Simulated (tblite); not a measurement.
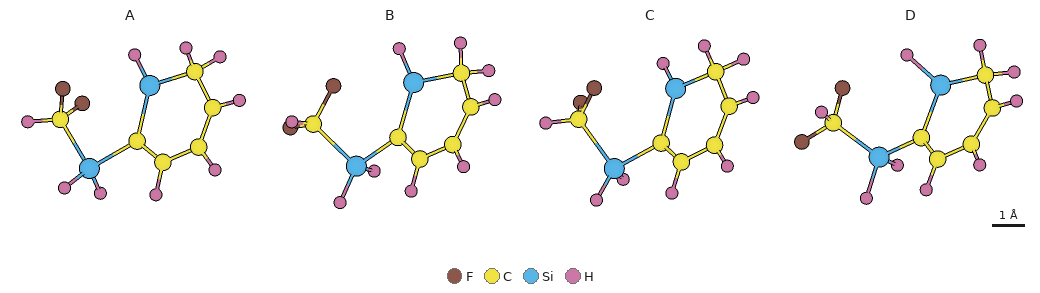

4 geometries from one relaxation of C₆H₉F₂Si₂ (charge +1), in shuffled order. A ball-and-stick model, seen at a tilt.

These are results of tblite 0.8.0, GFN2-xTB geometry optimisation, gas phase, not measurements. 

Order the frames from highest to lowest energy.

D, B, C, A. They are steps 0, 42, 78, 169, at +131.3 kJ/mol, +15.3 kJ/mol, +4.60 kJ/mol relative to the last. Over 169 geometry steps the energy falls by 131.3 kJ/mol. The largest move after the best rigid fit is that of an F atom, 2.36 Å. By element the largest moves are F 2.36 Å, H 1.50 Å, Si 0.63 Å, C 0.40 Å. Near-neighbour distances that change, for instance: C–Si 1.847 → 1.945 Å, C–Si 1.856 → 1.920 Å, H–Si 1.482 → 1.449 Å, C–C 1.457 → 1.435 Å. Bond angles that change, for instance: C–Si–H 107.6° → 133.4°, C–Si–C 114.7° → 98.0°, H–Si–H 106.4° → 118.3°. Among other motions, torsion angles change about C–Si by about 115°, C–Si by about 40°.

The GFN2-xTB geometry optimisation behind this (19 atoms in its input) took 1.8 s of wall time on one thread of Arm Neoverse V1, with a peak memory of 0.18 GiB. The host was shared with other jobs.
